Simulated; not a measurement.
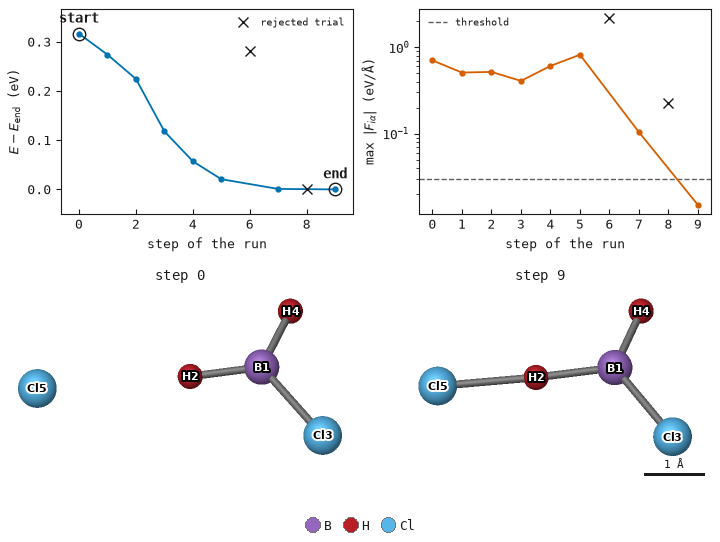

First and last geometry of a relaxation of BH2Cl2 (multiplicity 2), with the history of the run. A ball-and-stick model, seen at a tilt.

The run was meant to prepare an end point of a later path (reaction) calculation, from a guessed geometry; whether the relaxed structure still is that end point isn't judged here.

Method: UKS PBE-D4/def2-SVP.

Input
```yaml
crystal:
  periodic: [false, false, false]
  atoms:
    - { symbol: B, position_ang: [0.032715, 0.0, -0.097017] }
    - { symbol: H, position_ang: [0.06437, 0.0, 1.107921] }
    - { symbol: Cl, position_ang: [1.536818, 0.0, -0.96403] }
    - { symbol: H, position_ang: [-1.026248, 0.0, -0.689879] }
    - { symbol: Cl, position_ang: [-0.027355, 0.0, 3.668004] }
magnetization:
  spin_polarized: true
  initial_magnetization: 1
basis:
  gaussian: { orbitals: def2-SVP }
hamiltonian:
  xc: pbe
  dispersion: d4
relax:
  f_tol: 0.03
  max_steps: 50
```

Run as
```bash
dft run input.yaml --threads 1 --pin off --max-ram 2048MiB --backend cpu --events-out ev --progress --plain --runs-dir out
```

Q: Read the history and describe the run.

A: It converged. After 7 accepted moves (9 points after the start) the energy has fallen by 0.317 eV. Largest force component: 0.7 eV/Å at the start, 0.015 eV/Å at the end. The line search rejected the trial steps at points 6, 8 of the run, counted from 0. The atom that moves furthest after the best rigid fit is Cl5 (0.68 Å). Largest moves by element: Cl 0.68 Å, H 0.24 Å, B 0.12 Å. Near-neighbour distances that change, for instance: H2–Cl5 2.562 → 1.649 Å, B1–H2 1.205 → 1.327 Å, B1–Cl3 1.736 → 1.716 Å. New bonds form, among them: H2–Cl5 (2.56 → 1.65 Å). Bond angles that change, for instance: Cl3–B1–H4 120.8° → 124.4°, H2–B1–H4 120.7° → 118.4°. Cost: 26 s on 1 thread of Arm Neoverse V2 (shared host), peak memory 0.12 GiB.

```csv
step,"E − E(0), eV","largest force component, eV/Å",note
0,0.0000,0.7034,
1,-0.0426,0.5091,
2,-0.0920,0.5177,
3,-0.1986,0.4075,
4,-0.2596,0.6068,
5,-0.2960,0.8194,
6,-0.0357,2.1760,rejected
7,-0.3157,0.1037,
8,-0.3153,0.2239,rejected
9,-0.3167,0.0149,
```

Limits of the set-up: the start holds two separate molecules, 2.6 Å apart at their closest, whose relative position is a soft coordinate.
